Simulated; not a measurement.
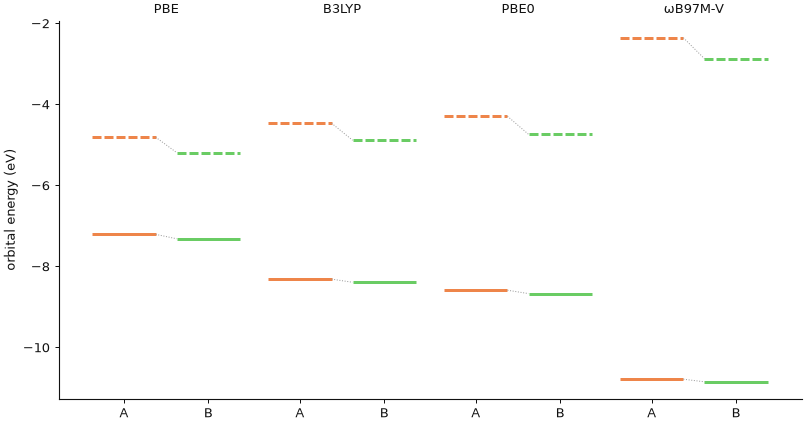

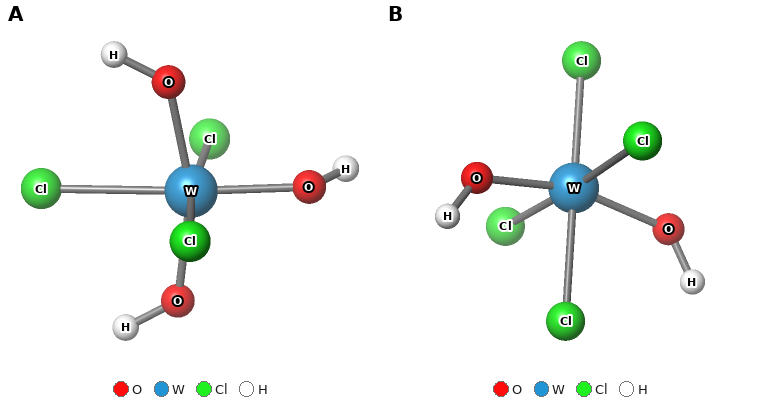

One change: A, WH₃O₃Cl₃ (SMILES [OH][W]([OH])([OH])([Cl])([Cl])[Cl]), becomes B, WH₂O₂Cl₄ (SMILES [OH][W]([OH])([Cl])([Cl])([Cl])[Cl]). OH on W is replaced by Cl. HOMO (solid) and LUMO (dashed) computed in def2-TZVPP at PBE0-D4/def2-TZVP geometries, both minima by their frequencies, gas phase.

> What does the change do to HOMO and LUMO?

PBE: the HOMO falls by 0.11 eV, the LUMO falls by 0.38 eV, and the separation goes from 2.40 to 2.13 eV. B3LYP: the HOMO falls by 0.08 eV, the LUMO falls by 0.42 eV, and the separation goes from 3.85 to 3.51 eV. PBE0: the HOMO falls by 0.08 eV, the LUMO falls by 0.45 eV, and the separation goes from 4.29 to 3.93 eV. ωB97M-V: the HOMO falls by 0.06 eV, the LUMO falls by 0.52 eV, and the separation goes from 8.43 to 7.98 eV.

> Do the functionals agree on the effect?

They agree on the direction for both levels; the HOMO shift lies between −0.11 and −0.06 eV and the LUMO shift between −0.52 and −0.38 eV, while the separations themselves differ by up to 6.0 eV between functionals.

Note: core potentials past krypton; spin-orbit coupling is left out, and with W it can shift these values.
